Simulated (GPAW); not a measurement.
## GeH₂Cl: spin states calculation

System: GeH₂Cl, multiplicity 2.
Method: WC/plane waves, UKS, scalar-relativistic datasets (GPAW 26.7.0).

The geometry comes from this level: PBE0-D4/def2-TZVP.

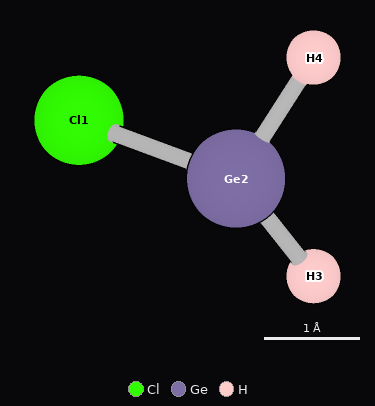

Fig. 1: The structure (ball-and-stick view, seen at a tilt; atoms are numbered from 1 in the order of the input). Sticks mark near contacts. Bond lengths as drawn: Cl–Ge 2.16 Å and Ge–H 1.55 Å.

Input file (calc.py)
```python
from ase import Atoms
from gpaw import GPAW, PW, setup_paths
from gpaw.atom.configurations import parameters
from gpaw.atom.generator import Generator

# Structure
mol = Atoms(['Cl', 'Ge', 'H', 'H'],
    positions=[[ -1.562900,   0.305200,   0.993500],
               [  0.106700,  -0.451100,  -0.141600],
               [  0.072700,   0.259600,  -1.514200],
               [  1.383400,  -0.113700,   0.662300]])
mol.center(vacuum=3.5)
mol.pbc = True

# No datasets are shipped for this functional: make them
for symbol in ['Cl', 'Ge', 'H']:
    Generator(symbol, xcname='WC', scalarrel=True, nofiles=True, txt=None).run(**parameters[symbol])
setup_paths.insert(0, '.')

energies = {}
for name, charge, unpaired in [('doublet', 0, 1), ('quartet', 0, 3)]:
    mol.set_initial_magnetic_moments([unpaired / len(mol)] * len(mol))
    calc = GPAW(mode={'name': 'pw', 'ecut': 600},
                xc='WC',
                symmetry='off',
                charge=charge,
                occupations={'name': 'fermi-dirac', 'width': 0.0, 'fixmagmom': unpaired > 0},
                maxiter=100,
                txt='-')
    mol.calc = calc
    energies[name] = mol.get_potential_energy()
    print(f'{name:10} {energies[name]:12.5f} eV')

lowest = min(energies, key=energies.get)
for name, e in energies.items():
    print(f'{name:10} {e - energies[lowest]:8.3f} eV above the lowest')
```

Hardware: 1 thread of Intel Xeon (Granite Rapids), 128 GiB of memory available, shared host.

Command:
```bash
python calc.py > calc.log
```

The program's output
```
__  _  _
 | _ |_)|_||  |
 |__||  | ||/\| - 26.7.0

units:  Angstrom and eV
cores:  1
OpenMP: False

Versions:
  Python: 3.12.14
  ASE:    3.29.0
  Numpy:  2.5.5
  Scipy:  1.18.1
  Libxc:  7.0.0

        _gpaw.cpython-312-x86_64-linux-gnu.so

Input parameters:
  mode=PW(ecut=600),
  charge=0.0,
  maxiter=100,
  occupations=Occupations(name='fermi-dirac', width=0.0, fixmagmom=True),
  symmetry=Symmetry(point_group=False, time_reversal=False),
  xc=XC(name='WC')

Diagonalizing LCAO Hamiltonian
Converting LCAO to pw mode
      .-----------------------.
     /|                       |
    / |                       |
   /  |                       |
  /   |                       |
 *    |                       |
 |    |                       |
 |    |     Cl     H          |
 |    |                       |
 |    |         Ge            |
 |    |         H             |
 |    |                       |
 |    .-----------------------.
 |   /                       /
 |  /                       /
 | /                       /
 |/                       /
 *-----------------------*

Atoms  # Å, Bohr magnetons
|   | symbol |        x |        y |        z |    initial magnetic moments |
|---|--------|----------|----------|----------|-----------------------------|
| 0 |     Cl | 3.500000 | 4.256300 | 6.007700 | ( 0.0000,  0.0000,  0.2500) |
| 1 |     Ge | 5.169600 | 3.500000 | 4.872600 | ( 0.0000,  0.0000,  0.2500) |
| 2 |      H | 5.135600 | 4.210700 | 3.500000 | ( 0.0000,  0.0000,  0.2500) |
| 3 |      H | 6.446300 | 3.837400 | 5.676500 | ( 0.0000,  0.0000,  0.2500) |

Unit cell  # Å
| periodic |        x |        y |        z |  lengths |    angles |
|----------|----------|----------|----------|----------|-----------|
|      yes | 9.946300 | 0.000000 | 0.000000 | 9.946300 | 90.000000 |
|      yes | 0.000000 | 7.756300 | 0.000000 | 7.756300 | 90.000000 |
|      yes | 0.000000 | 0.000000 | 9.507700 | 9.507700 | 90.000000 |

Number of symmetries: 1
Symmetry operations  # r_c * U_cc + t_c -> r_c
|   | kind |            matrix            |
|---|------|------------------------------|
| 0 |  E   |  1, 0, 0,  0, 1, 0,  0, 0, 1 |

BZ-sampling:
  Number of BZ points: 1
  Number of IBZ points: 1

  Monkhorst-Pack size: [1, 1, 1]
  Monkhorst-Pack shift: [0, 0, 0]

K-points  # in reciprocal-cell coordinates
|   |                                coordinates |     weight |
|---|--------------------------------------------|------------|
| 0 | (  0.00000000,   0.00000000,   0.00000000) | 1.00000000 |

Plane wave coefficients: 12217
Cutoff: 600.0 eV

Spin-components: 2 (collinear spins)
Bands:           10
Projectors:      16
Spin-degeneracy: 1
Datatype:        float64

  Storage: CPU
  Wave functions: 3_909_440 bytes (3_909_440 per core)
  Projectors: 5_082_272 bytes (5_082_272 per core)

Parallelization:
  kpt:    1
  domain: 1
  band:   1

Density:
  Valence electrons: 13.0
  Components: 2
  Grid points: [60 45 54]
  Charge: 0.0  # |e|

Potential:
  Grid points: [60 45 54]

species:
  Cl:
    name:    Chlorine
    Z:       17.0
    valence: 7
    core:    10
    charge:  0.0  # [|e|]
    file:    Cl.WC
    compensation charges:
      type: gauss
      rc: 0.25  # [Å]
      lmax: 2
    cutoffs:
      filter: 1.40  # [Å]
      core: 1.49  # [Å]
    projectors
    | kind |    occ | energy [eV] | rcut [Å] |
    |------|--------|-------------|----------|
    |   3s |  2.000 |     -20.629 |    0.794 |
    |   3p |  5.000 |      -8.568 |    0.794 |
    |    s |        |       6.582 |    0.794 |
    |    p |        |      18.643 |    0.794 |
    |    d |        |       0.000 |    0.794 |

    Using partial waves for Cl as LCAO basis

  Ge:
    name:    Germanium
    Z:       32.0
    valence: 4
    core:    28
    charge:  0.0  # [|e|]
    file:    Ge.WC
    compensation charges:
      type: gauss
      rc: 0.32  # [Å]
      lmax: 2
    cutoffs:
      filter: 1.77  # [Å]
      core: 3.42  # [Å]
    projectors
    | kind |    occ | energy [eV] | rcut [Å] |
    |------|--------|-------------|----------|
    |   4s |  2.000 |     -11.762 |    1.005 |
    |   4p |  2.000 |      -3.894 |    1.005 |
    |    s |        |      15.449 |    1.005 |
    |    p |        |      23.318 |    1.005 |
    |    d |        |       0.000 |    1.005 |

    Using partial waves for Ge as LCAO basis

  H:
    name:    Hydrogen
    Z:       1.0
    valence: 1
    core:    0
    charge:  0.0  # [|e|]
    file:    H.WC
    compensation charges:
      type: gauss
      rc: 0.15  # [Å]
      lmax: 2
    cutoffs:
      filter: 0.85  # [Å]
      core: 0.53  # [Å]
    projectors
    | kind |    occ | energy [eV] | rcut [Å] |
    |------|--------|-------------|----------|
    |   1s |  1.000 |      -6.369 |    0.476 |
    |    s |        |      20.842 |    0.476 |
    |    p |        |       0.000 |    0.476 |

    Using partial waves for H as LCAO basis

Reference energy: -69656.374293  # eV

eigensolver:
  PPCG
  Converge bands: occupied
  niter=2

density mixing:
  MSR1-Mixer
  Pratt-step length: 0.05
  Maximum mixing coefficient: 0.75
  Old densities: 10
  SVD Regularization: 0.005
  Good broyden scale: 1.0
  Trust region scale: 1.0
  Backstep threshold: 4.0
  History deletion threshold: 6.0
  Fourier metric: weight=20.0, sigma=0.015

occupation numbers:
  Fixed magnetic moment: 1.000
  # Zero width

poisson solver:
  ecut: 4800.0  # eV

xc functional:
  name: WC with 2 nearest neighbor stencil

Initialization done in: 1.992 s

convergence criteria:
- Maximum [total energy] change in last 3 cyles: 0.0005 eV / valence electron
- Maximum integral of absolute [dens]ity change: 0.0001 electrons / valence electron
- Maximum integral of absolute [eigenst]ate change: 4e-08 eV^2 / valence electron
maximum number of iterations: 100

SCF iterations
|iter     |     time |      energy | eigst |  dens |  magmom |
|---------|----------|-------------|-------|-------|---------|
|iter:   1| 00:00:03 |  -13.080107 | +0.05 |       |  +0.9959|
|iter:   2| 00:00:04 |  -13.054166 | -1.44 | -0.68 |  +0.9961|
|iter:   3| 00:00:05 |  -12.869778 | -1.29 | -0.71 |  +0.9990|
|iter:   4| 00:00:06 |  -12.834550 | -1.63 | -1.17 |  +0.9996|
|iter:   5| 00:00:07 |  -12.835177 | -2.87 | -1.57 |  +0.9998|
|iter:   6| 00:00:08 |  -12.837255c| -3.71 | -1.85 |  +1.0000|
|iter:   7| 00:00:09 |  -12.837841c| -4.41 | -2.25 |  +1.0000|
|iter:   8| 00:00:10 |  -12.837899c| -5.32 | -2.80 |  +1.0000|
|iter:   9| 00:00:11 |  -12.837905c| -6.16 | -3.32 |  +1.0000|
|iter:  10| 00:00:12 |  -12.837906c| -7.09 | -3.84 |  +1.0000|
|iter:  11| 00:00:13 |  -12.837906c| -7.66c| -4.33c|  +1.0000|

Converged in 11 steps
SCF loop duration: 10.408 s (0.946 s/step)
Energy contributions relative to reference atoms: (reference = -69656.374293)

Energy contributions:
  Kinetic:          21.027030
  Coulomb:         -21.505028
  Zero:              0.058841
  External:          0.000000
  Xc:              -12.418748
  Entropy:           0.000000
  Spinorbit:         0.000000
  ----------------------------
  Free energy:     -12.837906
  Extrapolated:    -12.837906

dipole moment: (0.284644, -0.111669, -0.189935)  # |e|*Ang

Total magnetic moment: (0.000000, 0.000000, 1.000000)

Local magnetic moments
|        x |        y |        z |
|----------|----------|----------|
| 0.000000 | 0.000000 | 0.052036 |  # Cl   0
| 0.000000 | 0.000000 | 0.213848 |  # Ge   1
| 0.000000 | 0.000000 | 0.023963 |  # H    2
| 0.000000 | 0.000000 | 0.023868 |  # H    3

Fermi levels: -2.251, -4.243
Eigenvalues  # (at kpt = [0.000, 0.000, 0.000])
| band index |      eig [eV] | occ [0-1] |      eig [eV] | occ [0-1] |
|------------|---------------|-----------|---------------|-----------|
|          0 |       -19.883 |     1.000 |       -19.772 |     1.000 |
|          1 |       -13.472 |     1.000 |       -13.063 |     1.000 |
|          2 |        -8.855 |     1.000 |        -8.665 |     1.000 |
|          3 |        -8.759 |     1.000 |        -8.507 |     1.000 |
|          4 |        -7.629 |     1.000 |        -7.401 |     1.000 |
|          5 |        -6.941 |     1.000 |        -6.834 |     1.000 |
|          6 |        -4.867 |     1.000 |        -3.619 |     0.000 |
|          7 |        -0.882 |     0.000 |        -0.586 |     0.000 |
|          8 |        -0.440 |     0.000 |        -0.246 |     0.000 |
|          9 |         0.837 |     0.000 |         0.874 |     0.000 |

Gap: 2.737 eV
Transition (v -> c):
  (s=1, k=0, n=6, [0.00, 0.00, 0.00]) -> (s=0, k=0, n=7, [0.00, 0.00, 0.00])
No difference between direct/indirect transitions
doublet       -12.83791 eV
  __  _  _
 | _ |_)|_||  |
 |__||  | ||/\| - 26.7.0

units:  Angstrom and eV
cores:  1
OpenMP: False

Versions:
  Python: 3.12.14
  ASE:    3.29.0
  Numpy:  2.5.5
  Scipy:  1.18.1
  Libxc:  7.0.0

        _gpaw.cpython-312-x86_64-linux-gnu.so

Input parameters:
  mode=PW(ecut=600),
  charge=0.0,
  maxiter=100,
  occupations=Occupations(name='fermi-dirac', width=0.0, fixmagmom=True),
  symmetry=Symmetry(point_group=False, time_reversal=False),
  xc=XC(name='WC')

Diagonalizing LCAO Hamiltonian
Converting LCAO to pw mode
      .-----------------------.
     /|                       |
    / |                       |
   /  |                       |
  /   |                       |
 *    |                       |
 |    |                       |
 |    |     Cl     H          |
 |    |                       |
 |    |         Ge            |
 |    |         H             |
 |    |                       |
 |    .-----------------------.
 |   /                       /
 |  /                       /
 | /                       /
 |/                       /
 *-----------------------*

Atoms  # Å, Bohr magnetons
|   | symbol |        x |        y |        z |    initial magnetic moments |
|---|--------|----------|----------|----------|-----------------------------|
| 0 |     Cl | 3.500000 | 4.256300 | 6.007700 | ( 0.0000,  0.0000,  0.7500) |
| 1 |     Ge | 5.169600 | 3.500000 | 4.872600 | ( 0.0000,  0.0000,  0.7500) |
| 2 |      H | 5.135600 | 4.210700 | 3.500000 | ( 0.0000,  0.0000,  0.7500) |
| 3 |      H | 6.446300 | 3.837400 | 5.676500 | ( 0.0000,  0.0000,  0.7500) |

Unit cell  # Å
| periodic |        x |        y |        z |  lengths |    angles |
|----------|----------|----------|----------|----------|-----------|
|      yes | 9.946300 | 0.000000 | 0.000000 | 9.946300 | 90.000000 |
|      yes | 0.000000 | 7.756300 | 0.000000 | 7.756300 | 90.000000 |
|      yes | 0.000000 | 0.000000 | 9.507700 | 9.507700 | 90.000000 |

Number of symmetries: 1
Symmetry operations  # r_c * U_cc + t_c -> r_c
|   | kind |            matrix            |
|---|------|------------------------------|
| 0 |  E   |  1, 0, 0,  0, 1, 0,  0, 0, 1 |

BZ-sampling:
  Number of BZ points: 1
  Number of IBZ points: 1

  Monkhorst-Pack size: [1, 1, 1]
  Monkhorst-Pack shift: [0, 0, 0]

K-points  # in reciprocal-cell coordinates
|   |                                coordinates |     weight |
|---|--------------------------------------------|------------|
| 0 | (  0.00000000,   0.00000000,   0.00000000) | 1.00000000 |

Plane wave coefficients: 12217
Cutoff: 600.0 eV

Spin-components: 2 (collinear spins)
Bands:           10
Projectors:      16
Spin-degeneracy: 1
Datatype:        float64

  Storage: CPU
  Wave functions: 3_909_440 bytes (3_909_440 per core)
  Projectors: 5_082_272 bytes (5_082_272 per core)

Parallelization:
  kpt:    1
  domain: 1
  band:   1

Density:
  Valence electrons: 13.0
  Components: 2
  Grid points: [60 45 54]
  Charge: 0.0  # |e|

Potential:
  Grid points: [60 45 54]

species:
  Cl:
    name:    Chlorine
    Z:       17.0
    valence: 7
    core:    10
    charge:  0.0  # [|e|]
    file:    Cl.WC
    compensation charges:
      type: gauss
      rc: 0.25  # [Å]
      lmax: 2
    cutoffs:
      filter: 1.40  # [Å]
      core: 1.49  # [Å]
    projectors
    | kind |    occ | energy [eV] | rcut [Å] |
    |------|--------|-------------|----------|
    |   3s |  2.000 |     -20.629 |    0.794 |
    |   3p |  5.000 |      -8.568 |    0.794 |
    |    s |        |       6.582 |    0.794 |
    |    p |        |      18.643 |    0.794 |
    |    d |        |       0.000 |    0.794 |

    Using partial waves for Cl as LCAO basis

  Ge:
    name:    Germanium
    Z:       32.0
    valence: 4
    core:    28
    charge:  0.0  # [|e|]
    file:    Ge.WC
    compensation charges:
      type: gauss
      rc: 0.32  # [Å]
      lmax: 2
    cutoffs:
      filter: 1.77  # [Å]
      core: 3.42  # [Å]
    projectors
    | kind |    occ | energy [eV] | rcut [Å] |
    |------|--------|-------------|----------|
    |   4s |  2.000 |     -11.762 |    1.005 |
    |   4p |  2.000 |      -3.894 |    1.005 |
    |    s |        |      15.449 |    1.005 |
    |    p |        |      23.318 |    1.005 |
    |    d |        |       0.000 |    1.005 |

    Using partial waves for Ge as LCAO basis

  H:
    name:    Hydrogen
    Z:       1.0
    valence: 1
    core:    0
    charge:  0.0  # [|e|]
    file:    H.WC
    compensation charges:
      type: gauss
      rc: 0.15  # [Å]
      lmax: 2
    cutoffs:
      filter: 0.85  # [Å]
      core: 0.53  # [Å]
    projectors
    | kind |    occ | energy [eV] | rcut [Å] |
    |------|--------|-------------|----------|
    |   1s |  1.000 |      -6.369 |    0.476 |
    |    s |        |      20.842 |    0.476 |
    |    p |        |       0.000 |    0.476 |

    Using partial waves for H as LCAO basis

Reference energy: -69656.374293  # eV

eigensolver:
  PPCG
  Converge bands: occupied
  niter=2

density mixing:
  MSR1-Mixer
  Pratt-step length: 0.05
  Maximum mixing coefficient: 0.75
  Old densities: 10
  SVD Regularization: 0.005
  Good broyden scale: 1.0
  Trust region scale: 1.0
  Backstep threshold: 4.0
  History deletion threshold: 6.0
  Fourier metric: weight=20.0, sigma=0.015

occupation numbers:
  Fixed magnetic moment: 3.000
  # Zero width

poisson solver:
  ecut: 4800.0  # eV

xc functional:
  name: WC with 2 nearest neighbor stencil

Initialization done in: 1.045 s

convergence criteria:
- Maximum [total energy] change in last 3 cyles: 0.0005 eV / valence electron
- Maximum integral of absolute [dens]ity change: 0.0001 electrons / valence electron
- Maximum integral of absolute [eigenst]ate change: 4e-08 eV^2 / valence electron
maximum number of iterations: 100

SCF iterations
|iter     |     time |      energy | eigst |  dens |  magmom |
|---------|----------|-------------|-------|-------|---------|
|iter:   1| 00:00:14 |   -6.498406 | +0.13 |       |  +2.9877|
|iter:   2| 00:00:15 |   -6.579808 | -1.29 | -0.65 |  +2.9883|
|iter:   3| 00:00:16 |   -6.927174 | -1.45 | -0.66 |  +2.9960|
|iter:   4| 00:00:17 |   -6.953466 | -1.65 | -0.89 |  +2.9993|
|iter:   5| 00:00:18 |   -6.914673 | -2.23 | -1.14 |  +2.9991|
|iter:   6| 00:00:19 |   -6.926986 | -2.70 | -1.39 |  +2.9999|
|iter:   7| 00:00:20 |   -6.929765 | -3.54 | -1.88 |  +3.0000|
|iter:   8| 00:00:21 |   -6.930196c| -4.28 | -2.30 |  +3.0000|
|iter:   9| 00:00:22 |   -6.930262c| -4.92 | -2.63 |  +3.0000|
|iter:  10| 00:00:23 |   -6.930276c| -5.37 | -2.93 |  +3.0000|
|iter:  11| 00:00:25 |   -6.930279c| -6.45 | -3.43 |  +3.0000|
|iter:  12| 00:00:26 |   -6.930279c| -7.30 | -3.95 |  +3.0000|
|iter:  13| 00:00:27 |   -6.930279c| -7.86c| -4.28c|  +3.0000|

Converged in 13 steps
SCF loop duration: 12.824 s (0.986 s/step)
Energy contributions relative to reference atoms: (reference = -69656.374293)

Energy contributions:
  Kinetic:          30.427034
  Coulomb:         -26.135173
  Zero:              0.057476
  External:          0.000000
  Xc:              -11.279617
  Entropy:           0.000000
  Spinorbit:         0.000000
  ----------------------------
  Free energy:      -6.930279
  Extrapolated:     -6.930279

dipole moment: (-0.172386, 0.151289, 0.146486)  # |e|*Ang

Total magnetic moment: (0.000000, 0.000000, 2.999999)

Local magnetic moments
|        x |        y |        z |
|----------|----------|----------|
| 0.000000 | 0.000000 | 0.381404 |  # Cl   0
| 0.000000 | 0.000000 | 0.410470 |  # Ge   1
| 0.000000 | 0.000000 | 0.097791 |  # H    2
| 0.000000 | 0.000000 | 0.097429 |  # H    3

Fermi levels: -1.161, -7.743
Eigenvalues  # (at kpt = [0.000, 0.000, 0.000])
| band index |      eig [eV] | occ [0-1] |      eig [eV] | occ [0-1] |
|------------|---------------|-----------|---------------|-----------|
|          0 |       -21.306 |     1.000 |       -20.484 |     1.000 |
|          1 |       -14.143 |     1.000 |       -13.076 |     1.000 |
|          2 |       -10.006 |     1.000 |        -9.007 |     1.000 |
|          3 |        -9.784 |     1.000 |        -8.788 |     1.000 |
|          4 |        -8.699 |     1.000 |        -8.139 |     1.000 |
|          5 |        -8.646 |     1.000 |        -7.346 |     0.000 |
|          6 |        -5.292 |     1.000 |        -3.553 |     0.000 |
|          7 |        -1.527 |     1.000 |        -0.334 |     0.000 |
|          8 |        -0.795 |     0.000 |        -0.226 |     0.000 |
|          9 |         0.327 |     0.000 |         1.010 |     0.000 |

Gap: 0.731 eV
Transition (v -> c):
  (s=0, k=0, n=7, [0.00, 0.00, 0.00]) -> (s=0, k=0, n=8, [0.00, 0.00, 0.00])
No difference between direct/indirect transitions
quartet        -6.93028 eV
doublet       0.000 eV above the lowest
quartet       5.908 eV above the lowest
```

Key numbers

```tsv
quantity	value
outcome	converged
wall time	27 s
peak memory	0.72 GiB
```

Remarks

The record of the run, not the program, notes: datasets made with stock radii, not tested.
